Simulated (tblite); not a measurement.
# CH4GaNOS (SMILES NC(=O)[S][GaH2]) at GFN2-xTB

What is the energy change on altering one bond length of CH4GaNOS at GFN2-xTB? The job is set up through a Python script.

Program for the calculation: tblite 0.8.0.

37 further runs of the same task are left out: 37 set aside as unsound or not needed.

## 1. The structure to begin with

The species is CH4GaNOS (9 atoms), meant as a singlet with charge 0. As SMILES, `NC(=O)[S][GaH2]`. Geometry: optimised at GFN2-xTB. This is one conformer, not always the lowest.

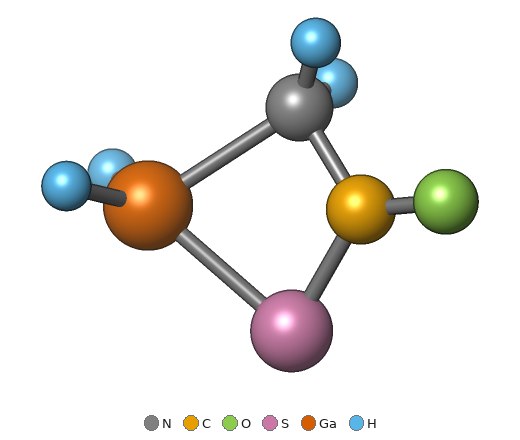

Viewed from a chosen angle; nitrogen grey, carbon amber, oxygen green, sulfur pink, gallium orange, hydrogen blue.

## 2. Vibrational wavenumbers at GFN2-xTB

File molecule.xyz:

```xyz
9
start geometry
N      0.796076     0.310649     0.149332
C      0.585608    -0.494354    -1.082635
O      1.508432    -0.945756    -1.685074
S     -1.100767    -0.659858    -1.437182
Ga    -1.281951     0.049518     0.732952
H      0.942536     1.286407    -0.132543
H      1.672320     0.012520     0.593552
H     -1.337681    -1.046043     1.824724
H     -1.784574     1.486915     1.036863
```

File xtb_job.py:

```python
# GFN2-xTB harmonic vibrations
import json
import numpy as np
from tblite.interface import Calculator
from tblite.interface import symbols_to_numbers
from ase.data import atomic_masses

symbols = list(map(str, np.loadtxt("molecule.xyz", skiprows=2, usecols=0, dtype=str, ndmin=1)))
numbers = np.array(symbols_to_numbers(symbols))
positions = np.loadtxt("molecule.xyz", skiprows=2, usecols=(1, 2, 3), ndmin=2) / 0.529177210903

calc = Calculator("GFN2-xTB", numbers, positions, charge=0, uhf=0)
calc.set("verbosity", 0)
calc.set("accuracy", 0.01)
sp = calc.singlepoint()
h = 0.005  # bohr
n = positions.size
H, D = np.zeros((n, n)), np.zeros((n, 3))
for a in range(n):
    g, d = [], []
    for sign in (1, -1):
        x = positions.ravel().copy()
        x[a] += sign * h
        calc.update(x.reshape(-1, 3))
        y = calc.singlepoint()
        g.append(y.get('gradient').ravel())
        d.append(y.get('dipole'))
    H[a], D[a] = (g[0] - g[1]) / (2 * h), (d[0] - d[1]) / (2 * h)
mass = np.repeat(atomic_masses[numbers], 3)
H = (H + H.T) / 2 / np.sqrt(np.outer(mass, mass))
# project out translations and rotations
com = positions - atomic_masses[numbers] @ positions / atomic_masses[numbers].sum()
T = [np.tile(v, len(numbers)) for v in np.eye(3)] + [np.cross(com, v).ravel() for v in np.eye(3)]
U, sv, _ = np.linalg.svd((np.array(T) * np.sqrt(mass)).T)
Q = U[:, (sv > 1e-3 * sv.max()).sum():]
w, V = np.linalg.eigh(Q.T @ H @ Q)
freq = np.sign(w) * np.sqrt(np.abs(w)) * 5140.487
inten = (((Q @ V).T / np.sqrt(mass)) @ D) ** 2
inten = inten.sum(axis=1) * 974.88
print(f"E = {sp.get('energy'):.8f} Eh, max gradient {np.abs(sp.get('gradient')).max():.2e} Eh/bohr")
print("mode   frequency/cm^-1   IR/(km/mol)")
for i, (v, s) in enumerate(zip(freq, inten), 1):
    print(f"{i:4d} {v:14.2f} {s:14.3f}")
zpe = freq[freq > 0].sum() / 2 / 219474.63
print(f"imaginary modes: {(freq < -10).sum()}, zero-point energy {zpe:.6f} Eh = {zpe * 2625.4996:.4f} kJ/mol")
out = {k: np.asarray(sp.get(k)).tolist() for k in ("energy", "gradient", "charges", "dipole", "orbital-energies", "orbital-occupations")}
out.update(symbols=symbols, positions=(positions * 0.529177210903).tolist(), frequencies=freq.tolist(), intensities=inten.tolist(), zpe=zpe)
json.dump(out, open("results.json", "w"))
```

Launch:

```bash
python xtb_job.py
```

Standard output:

```text
E = -15.63128114 Eh, max gradient 2.51e-05 Eh/bohr
mode   frequency/cm^-1   IR/(km/mol)
   1          42.81         12.924
   2         187.85         15.669
   3         256.79          3.015
   4         283.17         21.506
   5         364.47         27.288
   6         409.11         73.041
   7         446.95         46.462
   8         463.92        133.395
   9         496.53         43.079
  10         538.37         38.050
  11         672.09        382.673
  12         698.90         54.900
  13         876.99        380.236
  14         981.66         45.825
  15        1081.35        101.113
  16        1444.24         80.693
  17        1690.09        178.283
  18        1722.16        519.832
  19        1775.17        670.593
  20        3223.77         23.957
  21        3237.22         29.610
imaginary modes: 0, zero-point energy 0.047599 Eh = 124.9716 kJ/mol
```

Wall time 1.1 s (1 thread of Intel Xeon at 2.50GHz (Skylake/Cascade Lake), shared host).

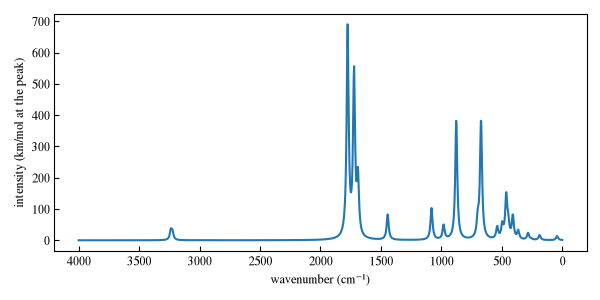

Harmonic infrared spectrum, unscaled, lines broadened by 10 cm⁻¹.

## 3. The distorted shape: energy and gradient at GFN2-xTB

File xtb_job.py:

```python
# GFN2-xTB energy and gradient
import json
import numpy as np
from tblite.interface import Calculator

symbols = ["N", "C", "O", "S", "Ga", "H", "H", "H", "H"]
numbers = np.array([7, 6, 8, 16, 31, 1, 1, 1, 1])
positions = np.array([
    [0.676023, -0.467380, 0.375792],
    [0.465753, -1.274730, -0.854528],
    [1.388133, -1.731660, -1.453248],
    [-1.220767, -1.434580, -1.212818],
    [-1.401577, -0.729100, 0.959362],
    [0.944400, 1.287240, -0.135150],
    [1.550683, -0.766850, 0.822322],
    [-1.449357, -1.827530, 2.048372],
    [-1.907507, 0.706030, 1.266542],
]) / 0.5291772  # angstrom to bohr

calculator = Calculator("GFN2-xTB", numbers, positions, charge=0, uhf=0)
calculator.set("accuracy", 0.1)
calculator.add("spin-polarization", 1.0)
sp = calculator.singlepoint()

print(f"E(total): {sp.get('energy'):.8f} Eh")
eps = np.atleast_2d(sp.get("orbital-energies")) * 27.211386
occ = np.atleast_2d(sp.get("orbital-occupations"))
filled = occ.sum(axis=0) if eps.shape[0] == 1 else occ[0]
homo = np.nonzero(filled > 0.5)[0].max()
print(f"HOMO {eps[0, homo]:.4f} eV")
if homo + 1 < eps.shape[1]:
    print(f"LUMO {eps[0, homo + 1]:.4f} eV, gap {eps[0, homo + 1] - eps[0, homo]:.4f} eV")
mu = sp.get("dipole") * 2.541746
print(f"Dipole moment: {np.linalg.norm(mu):.4f} D, components " + " ".join(f"{c:.4f}" for c in mu))
q = sp.get("charges")
g = sp.get("gradient")
print("atom     charge      dE/dx        dE/dy        dE/dz   (Eh/bohr)")
for i, s in enumerate(symbols):
    print(f"{s:<2}{i + 1:<3} {q[i]:9.4f} {g[i, 0]:12.7f} {g[i, 1]:12.7f} {g[i, 2]:12.7f}")
print(f"gradient norm {np.linalg.norm(g):.6f} Eh/bohr")
out = {k: np.asarray(sp.get(k)).tolist() for k in ("energy", "gradient", "charges", "dipole", "orbital-energies", "orbital-occupations")}
out.update(symbols=symbols, positions=(positions * 0.529177210903).tolist())
json.dump(out, open("results.json", "w"))
```

Launch:

```bash
python xtb_job.py
```

Standard output:

```text
------------------------------------------------------------
  cycle        total energy    energy error   density error
------------------------------------------------------------
      1     -15.22920109471  -1.5321732E+01   3.1226220E-01
      2     -15.49312915579  -2.6392806E-01   1.5896884E-01
      3     -15.50113063426  -8.0014785E-03   8.3100263E-02
      4     -15.52600062863  -2.4869994E-02   3.3969596E-02
      5     -15.52691754249  -9.1691386E-04   1.7279591E-02
      6     -15.52848410065  -1.5665582E-03   5.1888853E-03
      7     -15.52850574135  -2.1640699E-05   2.6254205E-03
      8     -15.52851447961  -8.7382563E-06   1.3745492E-03
      9     -15.52851685839  -2.3787837E-06   2.8666732E-04
     10     -15.52851701422  -1.5582597E-07   1.4637205E-04
     11     -15.52851705272  -3.8497346E-08   6.0814810E-05
     12     -15.52851705846  -5.7479124E-09   2.2783676E-05
     13     -15.52851705864  -1.7998580E-10   1.2624755E-05
     14     -15.52851705965  -1.0094094E-09   3.6833951E-06
     15     -15.52851705973  -7.7971407E-11   6.1559759E-07
------------------------------------------------------------

 total:                                   0.022 sec
E(total): -15.52851706 Eh
HOMO -11.4554 eV
LUMO -10.7353 eV, gap 0.7201 eV
Dipole moment: 3.7126 D, components 1.7054 2.5792 2.0549
atom     charge      dE/dx        dE/dy        dE/dz   (Eh/bohr)
N 1     -0.2191    0.0124591   -0.0246668    0.0261803
C 2      0.3242   -0.0081604   -0.0179641   -0.0167655
O 3     -0.3366   -0.0010484    0.0021599    0.0022195
S 4     -0.1539    0.0007248    0.0017880   -0.0008812
Ga5      0.0820   -0.0115270   -0.0088176    0.0017052
H 6      0.1940    0.0062871    0.0549315   -0.0170952
H 7      0.2038   -0.0006089   -0.0094895    0.0047162
H 8     -0.0422    0.0007386    0.0008804   -0.0002954
H 9     -0.0522    0.0011351    0.0011782    0.0002160
gradient norm 0.076251 Eh/bohr
```

Wall time 0.4 s (1 thread of Intel Xeon at 2.50GHz (Skylake/Cascade Lake), shared host).

## 4. Summary of results

At GFN2-xTB:

```
                                                         quantity         value
                                        first shape: total energy  -15.63128 Eh
                                       first shape: dipole moment        4.07 D
                                         first shape: HOMO energy     -11.42 eV
                                         first shape: LUMO energy      -7.75 eV
                                       first shape: HOMO–LUMO gap       3.67 eV
                            first shape: largest force on an atom    0.001 eV/Å
                          first shape: lowest harmonic wavenumber       43 cm⁻¹
                         first shape: highest harmonic wavenumber     3237 cm⁻¹
                                   first shape: zero-point energy  125.0 kJ/mol
                                    distorted shape: total energy  -15.52852 Eh
                                   distorted shape: dipole moment        3.71 D
                                     distorted shape: HOMO energy     -11.46 eV
                                     distorted shape: LUMO energy     -10.74 eV
                                   distorted shape: HOMO–LUMO gap       0.72 eV
                        distorted shape: largest force on an atom    2.976 eV/Å
energy change with the N1–H6 bond stretched from 1.026 to 1.847 Å      2.796 eV
```

What this shows: With the N1–H6 bond stretched from 1.026 to 1.847 Å the energy rises by 2.80 eV (64 kcal/mol). All 21 modes (first shape) are real, so the shape is a minimum at this level. Mulliken charges (first shape) run from -0.34 on O3 to +0.33 on C2.
